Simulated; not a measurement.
# GaPNH (singlet): trial inputs and their diagnosis at a displaced geometry (v1)

1 input is run for GaPNH (singlet) as typed; the log has to tell whether the result can be used and what must change.

Method: the settings change from run to run; program: unnamed code, Gaussian basis.

16 further runs of the same task are left out: 10 that didn't finish, 6 set aside as unsound or not needed.

### Step 1. The geometry

The geometry is a PBE0/def2-TZVP stationary point (not a proven minimum) with its atoms shifted at random (size 0.040 Å). No spin-orbit coupling is included. The filled d shell of Ga may be among the frozen orbitals whatever the setting's name suggests; the logs give the count.

4 atoms, charge 0, spin multiplicity 1.

Atoms are counted from 1 here; the program's logs count them from 0.

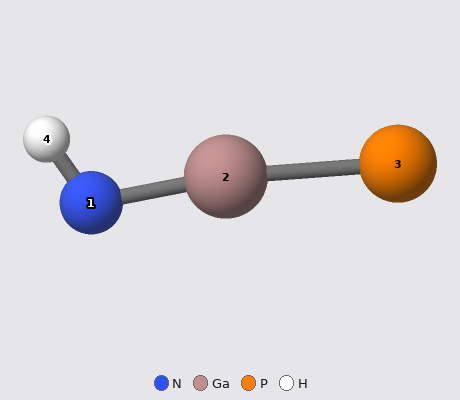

The structure; nitrogen blue, gallium pink, phosphorus orange, hydrogen white; atoms are numbered from 1 in the order of the file.

Coordinates:

```mol
GaHNP
  3D, bonds by distance, orders not assigned

  4  3  0  0  0  0  0  0  0  0999 V2000
    0.0023   -0.3167    1.2942 N   0  0
    0.0014   -0.1121   -0.4449 Ga  0  0
    0.0495   -0.1074   -2.6510 P   0  0
   -0.0532    0.5362    1.8016 H   0  0
  1  2  8  0
  1  4  8  0
  2  3  8  0
M  END
```

### Step 2. Input 1

Contents of in.yaml:

```yaml
crystal:
  periodic: [false, false, false]
  atoms:
    - {symbol: N, position_ang: [0.002336, -0.316664, 1.294227]}
    - {symbol: Ga, position_ang: [0.001441, -0.112137, -0.444907]}
    - {symbol: P, position_ang: [0.049451, -0.107366, -2.650968]}
    - {symbol: H, position_ang: [-0.053229, 0.536167, 1.801649]}
basis:
  gaussian: {orbitals: cc-pVDZ}
correlation: {active_space: {window: {electrons: 2, orbitals: 2}, states: [{multiplicity: 1, weights: [0]}]}}
scf: {lower_state_search: full}
```

Launch:

```bash
dft run in.yaml --threads 1 --pin off --events-out ev --progress --plain --max-ram 2393MiB
```

The log of the run:

```text
Error: set 0 asks for 1 states and needs as many positive weights; it has [0.0]
```

Run time: 0.03 s. Hardware: 1 thread of Arm Neoverse V1, shared host.

What is wrong: The run was refused. The list of states asked for (weights, spin or count) can't be met. To mend it, mend what the message names.

### Step 3. How the runs ended

| input | level | ended | cause | time |
| --- | --- | --- | --- | --- |
| 1 | CASSCF(2,2)/cc-pVDZ | refused | the list of states asked for (weights, spin or count) can't be met | 0.03 s |

1 refused.
